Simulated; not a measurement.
# Dielectric response of GaP (110) films, part 2 of 5

How well do thin zincblende GaP (110) films screen a perpendicular field?

Plane-wave DFT, PBEsol, built-in PAW.

So far, gap on the k-mesh (eV): step 2 (relaxation, 10 atoms, units 5) 0.874.

## (3) Single point on the relaxed film, 10 atoms, units 5

The film was relaxed beforehand; a single point on the relaxed positions gives its levels and potential.

File input.yaml:

```yaml
crystal:
  lattice:
    - [3.85373196, 0.0, 0.0]
    - [0.0, 5.45, 0.0]
    - [0.0, 0.0, 25.7074639149]
  atoms:
    - { symbol: Ga, position: [0.5, 0.5524548216, 0.367149902] }
    - { symbol: P, position: [0.0, 0.7597158076, 0.3427990512] }
    - { symbol: Ga, position: [0.0, -0.0230815978, 0.4227745867] }
    - { symbol: P, position: [0.5, 0.2271420217, 0.4253914687] }
    - { symbol: Ga, position: [0.5, 0.4821979416, 0.4999999967] }
    - { symbol: P, position: [0.0, 0.7353398613, 0.5000000007] }
    - { symbol: Ga, position: [0.0, -0.0230815977, 0.5772254086] }
    - { symbol: P, position: [0.5, 0.2271420421, 0.5746085333] }
    - { symbol: Ga, position: [0.5, 0.552454855, 0.6328501001] }
    - { symbol: P, position: [0.0, 0.7597158447, 0.6572009521] }
kpoints:
  mp_grid: { grid: [8, 6, 1] }
hamiltonian:
  xc: pbesol
scf:
  occupations: { method: fixed }
  convergence: { dr2_threshold: 1.0e-09 }
efield:
  axis: 3
  dipole_correction: true
  ramp_position: 0.97
  ramp_width: 0.06
output:
  eigenvalues: true
  write_potential: true
  write_density: true
  volumetric_format: npy
```

On the command line:

```bash
$ dft run input.yaml --threads 4 --pin off --max-ram 12288MiB --backend cpu --events-out ev --progress --plain --runs-dir out
```

Numbers of over 12 decimals in the logs are rounded to 6 here.

The program printed:

```text
[...]
Crystal: 10 atoms, lattice volume = 539.930 Å³
Basis set: ecut = 420 eV, 10575 PW (Γ)
Bands: 55, of which v1, the nominal top of the filled ones, is band 45 counted from 1 (44 counted from 0)
Symmetry: 2 space group operations
k-points: 20 of 48 (time reversal used)
[...]
SCF iter   1: F=—  HF=-22417.968117 eV  |F-HF|=—  |Δ(HF+E_count)|=         —  Δρ=2.59e-3  dr2=7.31e-2  ethr=1.77e-3  p=-0.000 e·Å  D=-7.92e-9 V/Å  ΔV_dip=0.00 eV  dr2_dipole=3.17e-11  V_vac-E_F(+/−)=5.26/5.26 eV  ⟨swp⟩=6.7  Hψ=4611  notcnv=0  defer=157
[...]
SCF iter   2: F=—  HF=-22417.948582 eV  |F-HF|=—  |Δ(HF+E_count)|=   1.95e-2  Δρ=1.28e-3  dr2=2.60e-2  ethr=8.13e-5  p=0.000 e·Å  D=1.40e-6 V/Å  ΔV_dip=-0.00 eV  dr2_dipole=3.04e-10  V_vac-E_F(+/−)=5.44/5.44 eV  ⟨swp⟩=3.7  Hψ=1907  notcnv=0  defer=160
density mixer auto → msr1: gapped (density of states about μ 0.09 of a free-electron gas's, 72 screened modes)
SCF iter   3: F=—  HF=-22417.946233 eV  |F-HF|=—  |Δ(HF+E_count)|=   2.35e-3  Δρ=6.19e-4  dr2=6.03e-3  ethr=2.89e-5  p=0.000 e·Å  D=4.52e-6 V/Å  ΔV_dip=-0.00 eV  dr2_dipole=5.16e-10  V_vac-E_F(+/−)=5.32/5.32 eV  ⟨swp⟩=3.5  Hψ=1314  notcnv=0  defer=160
[...]
SCF iter  11: F=-22417.945968 eV  HF=-22417.945968 eV  |F-HF|=1.24e-10  |Δ(HF+E_count)|=  4.40e-10  Δρ=1.77e-7  dr2=1.72e-10  ethr=1.11e-12  p=-0.000 e·Å  D=-1.75e-7 V/Å  ΔV_dip=0.00 eV  dr2_dipole=4.48e-12  V_vac-E_F(+/−)=5.34/5.34 eV  ⟨swp⟩=15.9  Hψ=6126  notcnv=0
SCF 1 converged in 11 iterations: F = -22417.945968 eV  dr2 = 1.72e-10
[...]
SCF converged after 11 iterations
Free energy (F): -22417.945968 eV
[...]
Internal energy: -22417.945968 eV  (E = F + TS)
E sigma→0 (E₀):  -22417.945968 eV
Fermi energy:    -0.743401 eV
Dipole field:    D = 0.000002 V/Å  (p = 0.000005 e·Å, saw-weighted, corrected)
Work function:   Φ+ = 5.3439 eV   Φ− = 5.3439 eV
[...]
--- Band table (eV; the first three rows and the last of 20) ---
  k-point 0: bands = [... 41 lower, -1.2509, -1.1303, -1.0824, -0.7434, 0.9013, 1.0621, 1.3676, 1.7830, ... 6 higher]
  k-point 1: bands = [... 41 lower, -1.4123, -1.2036, -1.1101, -1.0129, 0.9012, 1.4022, 1.4097, 1.7589, ... 6 higher]
  k-point 2: bands = [... 41 lower, -1.5967, -1.5196, -1.5071, -1.1704, 0.8238, 1.1756, 1.5501, 1.6710, ... 6 higher]
  k-point 19: bands = [... 41 lower, -2.5106, -2.1824, -1.4780, -1.3082, 0.5860, 1.7173, 1.9678, 2.4111, ... 6 higher]
```

It took 24 s on 4 threads of Arm Neoverse V1, shared host; peak memory 1.3 GiB; 94 s of CPU time.

The column dr2 measures how far the density is from self-consistency, as an energy; F and HF (Harris–Foulkes) agree once it is small.

Numbers from this step:

| Property | Result |
| --- | --- |
| dipole along the normal | 4.65e-6 e·Å |

Running mean over 1.927 Å of the planar mean; the ramp of the sawtooth is left out. The electron's electrostatic potential energy less the highest filled level by z:

```csv
z (Å),electron's electrostatic potential energy less the highest filled level (eV)
3,5.34
4,5.34
5,5.34
6,5.32
7,4.96
8,1.41
9,-2.59
10,-3.89
11,-3.95
12,-3.45
13,-3.44
14,-3.50
15,-4.22
16,-3.62
17,-1.79
18,2.94
19,5.17
20,5.33
21,5.34
22,5.34
```

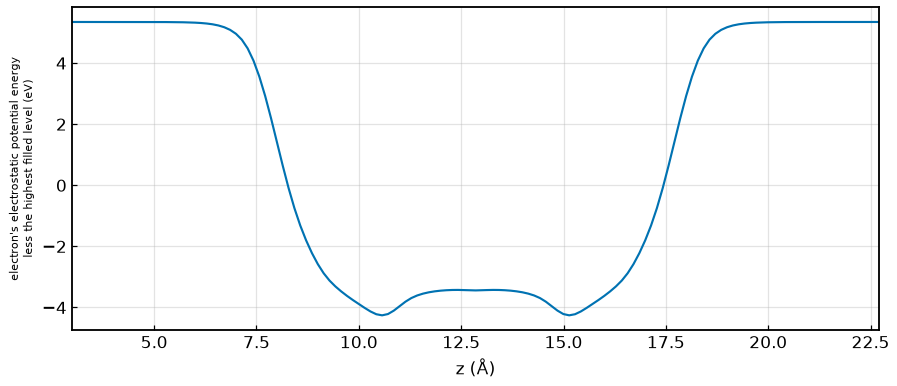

Electron's electrostatic potential energy less the highest filled level against z.

The gap is 0.87 eV, with the valence edge 5.34 eV and the conduction edge 4.47 eV under the upper vacuum level.

## (4) Atoms held, 10 atoms, units 5, field 0.1 V/Å

A sawtooth potential applies the field, turning back in the middle of the vacuum. With the dipole correction the typed value is the field outside the slab. The induced dipole is small, so the SCF threshold is tight.

input.yaml: that of step 3 with these lines changed.

```diff
@@ -22,3 +22,3 @@
   occupations: { method: fixed }
-  convergence: { dr2_threshold: 1.0e-09 }
+  convergence: { dr2_threshold: 1.0e-10 }
 efield:
@@ -26,6 +26,6 @@
   dipole_correction: true
-  ramp_position: 0.97
-  ramp_width: 0.06
+  ramp_position: 0.9594
+  ramp_width: 0.0811
+  amplitude: 0.1
 output:
-  eigenvalues: true
   write_potential: true
```

The program printed:

```text
[...]
Crystal: 10 atoms, lattice volume = 539.930 Å³
Basis set: ecut = 420 eV, 10575 PW (Γ)
Bands: 55, of which v1, the nominal top of the filled ones, is band 45 counted from 1 (44 counted from 0)
Symmetry: 2 space group operations
k-points: 20 of 48 (time reversal used)
[...]
SCF iter   1: F=—  HF=-22419.716407 eV  |F-HF|=—  |Δ(HF+E_count)|=         —  Δρ=2.75e-2  dr2=5.71e0  ethr=3.10e-3  p=0.116 e·Å  D=3.89e-2 V/Å  ΔV_dip=-1.00 eV  dr2_dipole=7.91e-4  V_vac-E_F(+/−)=7.66/6.37 eV  ⟨swp⟩=6.0  Hψ=4382  notcnv=0  defer=143
[...]
SCF iter  14: F=-22417.951431 eV  HF=-22417.951431 eV  |F-HF|=1.09e-11  |Δ(HF+E_count)|=  3.97e-10  Δρ=7.78e-8  dr2=3.47e-11  ethr=1.00e-12  p=0.109 e·Å  D=3.66e-2 V/Å  ΔV_dip=-0.94 eV  dr2_dipole=1.19e-12  V_vac-E_F(+/−)=5.98/4.63 eV  ⟨swp⟩=15.8  Hψ=5610  notcnv=0
SCF 1 converged in 14 iterations: F = -22417.951431 eV  dr2 = 3.47e-11
[...]
SCF converged after 14 iterations
[...]
Free energy (F): -22417.951431 eV
[...]
Internal energy: -22417.951431 eV  (E = F + TS)
E sigma→0 (E₀):  -22417.951431 eV
Fermi energy:    -0.742846 eV
Dipole field:    D = 0.036617 V/Å  (p = 0.109260 e·Å, saw-weighted, corrected)
Work function:   not extracted (applied field tilts the vacuum); planar V_es + V_field profile in the machine report
[...]
--- Band table (eV; the first three rows and the last of 20) ---
  k-point 0: bands = [... 41 lower, -1.2528, -1.1290, -1.0833, -0.7428, 0.9000, 1.0603, 1.3681, 1.7817, ... 6 higher]
  k-point 1: bands = [... 41 lower, -1.4131, -1.2051, -1.1096, -1.0116, 0.8999, 1.3923, 1.4176, 1.7583, ... 6 higher]
  k-point 2: bands = [... 41 lower, -1.6015, -1.5142, -1.5079, -1.1697, 0.8220, 1.1755, 1.5480, 1.6712, ... 6 higher]
  k-point 19: bands = [... 41 lower, -2.5117, -2.1829, -1.4797, -1.3063, 0.5849, 1.7174, 1.9671, 2.4087, ... 6 higher]
```

Run time: 27 s. Hardware: 4 threads; peak memory 1.3 GiB.

Numbers from this step:

| Quantity | Value |
| --- | --- |
| gap on the k-mesh | 0.8716 eV |
| dipole along the normal | 0.1093 e·Å |

The dipole is 0.109 e·Å, and the gap on the mesh 0.872 eV.

## (5) Single point, 10 atoms, units 5, field -0.1 V/Å

input.yaml: that of step 4 with these lines changed.

```diff
@@ -28,3 +28,3 @@
   ramp_width: 0.0811
-  amplitude: 0.1
+  amplitude: -0.1
 output:
```

The program printed:

```text
[...]
Crystal: 10 atoms, lattice volume = 539.930 Å³
Basis set: ecut = 420 eV, 10575 PW (Γ)
Bands: 55, of which v1, the nominal top of the filled ones, is band 45 counted from 1 (44 counted from 0)
Symmetry: 2 space group operations
k-points: 20 of 48 (time reversal used)
[...]
k-point 0: bands = [... 41 lower, -1.2529, -1.1292, -1.0834, -0.7430, 0.8998, 1.0602, 1.3680, 1.7815, ... 6 higher]
  k-point 1: bands = [... 41 lower, -1.4132, -1.2053, -1.1098, -1.0117, 0.8997, 1.3921, 1.4175, 1.7582, ... 6 higher]
  k-point 2: bands = [... 41 lower, -1.6017, -1.5143, -1.5080, -1.1698, 0.8218, 1.1753, 1.5478, 1.6710, ... 6 higher]
  k-point 19: bands = [... 41 lower, -2.5119, -2.1830, -1.4798, -1.3064, 0.5847, 1.7172, 1.9670, 2.4085, ... 6 higher]
[key lines of the parts left out:]
SCF converged after 14 iterations
Free energy (F): -22417.951431 eV
Fermi energy:    -0.743009 eV
Dipole field:    D = -0.036617 V/Å  (p = -0.109260 e·Å, saw-weighted, corrected)
```

The job ended after 27 s (4 threads; peak memory 1.3 GiB).

The dipole is -0.109 e·Å, and the gap on the mesh 0.872 eV.

## (6) Response with the atoms held, 10 atoms, units 5

This step: plane-wave DFT, PBEsol, built-in PAW; response to a field along the normal, atoms held.

The two fields give this film's response with the atoms held: the electronic part.

Numbers from this step:

```
equivalent conductor thickness p/(ε₀AE) : 9.413 Å
distance between the outer atoms        : 8.082 Å
thickness                               : 9.634 Å
inner field over outer field            : 0.08493
local ε in the middle                   : 11.77
```

Local field over the applied field, running mean. From the potentials at -0.1 and 0.1 V/Å; running mean over 1.927 Å, taken twice. The local field over applied field by z:

```csv
z (Å),local field over applied field
4,0.999
5,0.993
6,0.949
7,0.777
8,0.463
9,0.186
10,0.0822
11,0.0825
12,0.0860
13,0.0842
14,0.0866
15,0.0795
16,0.0955
17,0.251
18,0.562
19,0.845
20,0.970
21,0.996
```

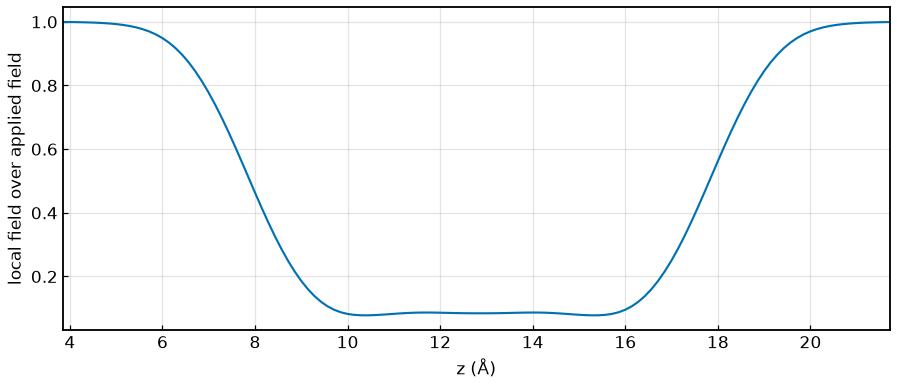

Local field over applied field, plotted against z.

The induced electron density oscillates, so the rows of the table below give means over windows of 2 Å about each position, cut where the curve ends. Its maxima inside the range that stand out by 2 % of the span (Å: e/Å³ per V/Å): 7.9: 0.00306, 9.3: 9.5e-4, 11.6: 6.2e-4, 13.3: 5.1e-4, 15.4: 7.5e-4, 16.7: -8.2e-4. Its minima: 9.0: 8.2e-4, 10.3: -7.5e-4, 12.4: -5.1e-4, 14.1: -6.2e-4, 16.4: -9.5e-4, 17.9: -0.00306.

Electrons, planar mean, per unit field. Induced electron density against z; means over each step:

```csv
z (Å),induced electron density (e/Å³ per V/Å)
4,8.9e-6
6,3.6e-4
8,0.00205
10,2.7e-5
12,3.8e-5
14,-4.8e-6
16,-1.9e-4
18,-0.00208
20,-2.1e-4
```

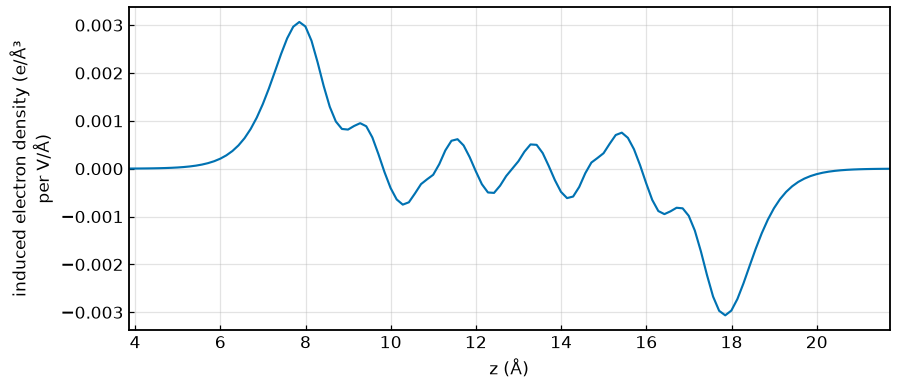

Induced electron density, plotted against z.

By hand: between -0.1 and 0.1 V/Å the dipole changes by 0.2185 e·Å, a slope of 1.093 e·Å²/V. A perfect conductor of thickness t has p = ε₀AEt, so t = 180.95 × 1.093 / 21.003 = 9.41 Å (e/ε₀ = 180.95 V·Å, A in Å²).

The induced dipole is that of a conductor 9.41 Å thick.

## (7) Relaxing in the field, 10 atoms, field 0.05 V/Å

This step: plane-wave DFT, PBEsol, built-in PAW.

Now the atoms may follow the field. A weak field makes forces of meV/Å to tens of meV/Å, so the force tolerance is set well below the usual one.

input.yaml: that of step 5 with these lines changed.

```diff
@@ -26,5 +26,8 @@
   dipole_correction: true
-  ramp_position: 0.9594
-  ramp_width: 0.0811
-  amplitude: -0.1
+  ramp_position: 0.97
+  ramp_width: 0.06
+  amplitude: 0.05
+relax:
+  f_tol: 0.0006
+  max_steps: 70
 output:
```

The program printed:

```text
[...]
Crystal: 10 atoms, lattice volume = 539.930 Å³
Basis set: ecut = 420 eV, 10575 PW (Γ), exchange–correlation on 54×80×360 points (8 copies of the dense FFT grid, shifted against one another)
Bands: 55, of which v1, the nominal top of the filled ones, is band 45 counted from 1 (44 counted from 0)
Symmetry: 2 space group operations
k-points: 20 of 48 (time reversal used)
[...]
SCF iter   1: F=—  HF=-22419.712163 eV  |F-HF|=—  |Δ(HF+E_count)|=         —  Δρ=2.75e-2  dr2=5.71e0  ethr=3.10e-3  p=0.058 e·Å  D=1.95e-2 V/Å  ΔV_dip=-0.50 eV  dr2_dipole=1.99e-4  V_vac-E_F(+/−)=7.37/6.70 eV  ⟨swp⟩=6.3  Hψ=4371  notcnv=0  defer=145
[...]
SCF iter  14: F=-22417.947301 eV  HF=-22417.947301 eV  |F-HF|=3.27e-11  |Δ(HF+E_count)|=  4.00e-10  Δρ=7.08e-8  dr2=3.11e-11  ethr=1.00e-12  p=0.055 e·Å  D=1.83e-2 V/Å  ΔV_dip=-0.47 eV  dr2_dipole=2.48e-13  V_vac-E_F(+/−)=5.68/4.98 eV  ⟨swp⟩=8.0  Hψ=6258  notcnv=0
SCF 1 converged in 14 iterations: F = -22417.947301 eV  dr2 = 3.11e-11
[...]
relax step   1: F+E_penalty+E_count = -22417.94730102 eV  Δ(F+E_penalty+E_count) = +0.000e0 eV  max|allowed force component| = 1.157e-2 eV/Å  Δτ_max = 0.0000 Å  (14 SCF iters, accepted)
[...]
SCF iter   7: F=-22417.947319 eV  HF=-22417.947319 eV  |F-HF|=5.46e-11  |Δ(HF+E_count)|=  2.07e-10  Δρ=1.53e-7  dr2=7.49e-11  ethr=1.00e-12  p=0.055 e·Å  D=1.85e-2 V/Å  ΔV_dip=-0.48 eV  dr2_dipole=5.59e-13  V_vac-E_F(+/−)=5.67/4.98 eV  ⟨swp⟩=8.1  Hψ=6374  notcnv=0
SCF 2 converged in 7 iterations: F = -22417.947319 eV  dr2 = 7.49e-11
relax step   2: F+E_penalty+E_count = -22417.94731936 eV  Δ(F+E_penalty+E_count) = -1.834e-5 eV  max|allowed force component| = 3.385e-3 eV/Å  Δτ_max = 0.0007 Å  (7 SCF iters, accepted)
SCF iter   1: F=—  HF=-22417.947434 eV  |F-HF|=—  |Δ(HF+E_count)|=         —  Δρ=4.01e-5  dr2=1.60e-5  ethr=2.72e-7  p=0.055 e·Å  D=1.85e-2 V/Å  ΔV_dip=-0.48 eV  dr2_dipole=5.10e-6  V_vac-E_F(+/−)=5.67/4.98 eV  ⟨swp⟩=2.4  Hψ=1905  notcnv=0  defer=160
[...]
SCF iter   8: F=-22417.947317 eV  HF=-22417.947317 eV  |F-HF|=1.09e-11  |Δ(HF+E_count)|=  1.06e-10  Δρ=6.39e-8  dr2=1.65e-11  ethr=1.00e-12  p=0.056 e·Å  D=1.87e-2 V/Å  ΔV_dip=-0.48 eV  dr2_dipole=2.60e-13  V_vac-E_F(+/−)=5.67/4.98 eV  ⟨swp⟩=7.3  Hψ=6054  notcnv=0
SCF 3 converged in 8 iterations: F = -22417.947317 eV  dr2 = 1.65e-11
relax step   3: F+E_penalty+E_count = -22417.94731701 eV  Δ(F+E_penalty+E_count) = +2.342e-6 eV  max|allowed force component| = 6.081e-3 eV/Å  Δτ_max = 0.0014 Å  (8 SCF iters, rejected (line search))
SCF iter   1: F=—  HF=-22417.947438 eV  |F-HF|=—  |Δ(HF+E_count)|=         —  Δρ=1.89e-5  dr2=4.60e-6  ethr=4.26e-8  p=0.056 e·Å  D=1.87e-2 V/Å  ΔV_dip=-0.48 eV  dr2_dipole=1.54e-6  V_vac-E_F(+/−)=5.67/4.98 eV  ⟨swp⟩=2.6  Hψ=1903  notcnv=0  defer=156
[...]
SCF iter   7: F=-22417.947322 eV  HF=-22417.947322 eV  |F-HF|=6.91e-11  |Δ(HF+E_count)|=  1.27e-10  Δρ=9.51e-8  dr2=3.95e-11  ethr=1.00e-12  p=0.055 e·Å  D=1.86e-2 V/Å  ΔV_dip=-0.48 eV  dr2_dipole=1.96e-13  V_vac-E_F(+/−)=5.67/4.98 eV  ⟨swp⟩=8.1  Hψ=6692  notcnv=0
SCF 4 converged in 7 iterations: F = -22417.947322 eV  dr2 = 3.95e-11
relax step   4: F+E_penalty+E_count = -22417.94732211 eV  Δ(F+E_penalty+E_count) = -2.753e-6 eV  max|allowed force component| = 3.376e-4 eV/Å  Δτ_max = 0.0007 Å  (7 SCF iters, accepted)
NSCF: frozen V_eff on 20 k-points
[...]
SCF converged after 7 iterations
[...]
Free energy (F): -22417.947322 eV
[...]
Internal energy: -22417.947322 eV  (E = F + TS)
E sigma→0 (E₀):  -22417.947322 eV
Fermi energy:    -0.743369 eV
Dipole field:    D = 0.018578 V/Å  (p = 0.055434 e·Å, saw-weighted, corrected)
Work function:   not extracted (applied field tilts the vacuum); planar V_es + V_field profile in the machine report
[...]
--- Forces (eV/Å), atoms counted from 1 ---
  atom   1  Ga     0.00000000    -0.00008778     0.00008780
  atom   2  P      0.00000000    -0.00012200     0.00004640
  atom   3  Ga     0.00000000     0.00011133    -0.00003284
  atom   4  P      0.00000000     0.00009895    -0.00004806
  atom   5  Ga     0.00000000     0.00001296     0.00010970
  atom   6  P      0.00000000    -0.00020347    -0.00015338
  atom   7  Ga     0.00000000     0.00033764     0.00003786
  atom   8  P      0.00000000    -0.00023129    -0.00015334
  atom   9  Ga     0.00000000     0.00018717     0.00007044
  atom  10  P      0.00000000    -0.00010332     0.00003799
  max |Σ_I F_I| component: 2.57e-6 eV/Å
--- Band table (eV; the first three rows and the last of 20) ---
  k-point 0: bands = [... 41 lower, -1.2514, -1.1302, -1.0826, -0.7434, 0.9013, 1.0614, 1.3679, 1.7823, ... 6 higher]
  k-point 1: bands = [... 41 lower, -1.4125, -1.2040, -1.1101, -1.0127, 0.9011, 1.3999, 1.4118, 1.7583, ... 6 higher]
  k-point 2: bands = [... 41 lower, -1.5975, -1.5187, -1.5072, -1.1704, 0.8233, 1.1755, 1.5500, 1.6708, ... 6 higher]
  k-point 19: bands = [... 41 lower, -2.5107, -2.1827, -1.4786, -1.3077, 0.5856, 1.7170, 1.9673, 2.4108, ... 6 higher]
--- Relaxed structure (4 steps of the walk, 3 accepted, 0 SCFs on fresh bases) ---
  F+E_penalty+E_count = -22417.94732211 eV   max|allowed force component| = 3.376e-4 eV/Å
  atoms:
    - { symbol: Ga, position: [0.500000, 0.552333, 0.367163] }
    - { symbol: P, position: [0.0, 0.759586, 0.342773] }
    - { symbol: Ga, position: [0.0, -0.023063, 0.422774] }
    - { symbol: P, position: [0.500000, 0.227106, 0.425383] }
    - { symbol: Ga, position: [0.500000, 0.482178, 0.500020] }
    - { symbol: P, position: [0.0, 0.735342, 0.499971] }
    - { symbol: Ga, position: [0.0, -0.023054, 0.577239] }
    - { symbol: P, position: [0.500000, 0.227177, 0.574605] }
    - { symbol: Ga, position: [0.500000, 0.552536, 0.632879] }
    - { symbol: P, position: [0.0, 0.759858, 0.657192] }
```

It took 61 s on 4 threads; peak memory 1.1 GiB.

No atom moved by 0.005 Å in the relaxation.

This step gave:

```
gap on the k-mesh       : 0.8740 eV
dipole along the normal : 0.05543 e·Å
```

The relaxation took 4 steps and lowered the energy by 2.1e-5 eV; the largest force on the free atoms ends at 3.4e-4 eV/Å.

The dipole is 0.0554 e·Å, and the gap on the mesh 0.874 eV.

## (8) Field on, atoms free, 10 atoms, field -0.05 V/Å

The opposite sign, again from the field-free geometry; the difference of the two cancels what relaxes without a field.

input.yaml: that of step 7 with these lines changed.

```diff
@@ -28,3 +28,3 @@
   ramp_width: 0.06
-  amplitude: 0.05
+  amplitude: -0.05
 relax:
```

The program printed:

```text
[...]
Crystal: 10 atoms, lattice volume = 539.930 Å³
Basis set: ecut = 420 eV, 10575 PW (Γ), exchange–correlation on 54×80×360 points (8 copies of the dense FFT grid, shifted against one another)
Bands: 55, of which v1, the nominal top of the filled ones, is band 45 counted from 1 (44 counted from 0)
Symmetry: 2 space group operations
k-points: 20 of 48 (time reversal used)
[...]
- { symbol: Ga, position: [0.0, -0.023040, 0.422761] }
    - { symbol: P, position: [0.500000, 0.227188, 0.425395] }
    - { symbol: Ga, position: [0.500000, 0.482178, 0.499980] }
    - { symbol: P, position: [0.0, 0.735338, 0.500028] }
    - { symbol: Ga, position: [0.0, -0.023076, 0.577225] }
    - { symbol: P, position: [0.500000, 0.227093, 0.574616] }
    - { symbol: Ga, position: [0.500000, 0.552315, 0.632837] }
    - { symbol: P, position: [0.0, 0.759568, 0.657227] }
[key lines of the parts left out:]
SCF converged after 7 iterations
Free energy (F): -22417.947322 eV
Fermi energy:    -0.743421 eV
Dipole field:    D = -0.018582 V/Å  (p = -0.055445 e·Å, saw-weighted, corrected)
```

Elapsed: 49 s, on 4 threads; peak memory 1.1 GiB; 3.2 min of CPU time.

No atom moved by 0.005 Å in the relaxation.

The relaxation took 3 steps and lowered the energy by 2.1e-5 eV; the largest force on the free atoms ends at 3.1e-4 eV/Å.

The dipole is -0.0554 e·Å, and the gap on the mesh 0.874 eV.

(Part 2 of 5 ends here.)

[Logs are printed without paths, hosts, clocks, repeated set-up lines and the standing remarks that a program may print on its own settings, such as how far it seeks lower states.]

[Hosts, paths, dates, database ids (printed as entryN), source tags and the programs' standing remarks are cut or masked in the printed files.]

[Maps of the electrostatic potential energy from the program leave out the sawtooth potential of an applied field or a dipole correction, so their vacuum need not be flat; planar profiles and work functions include it.]
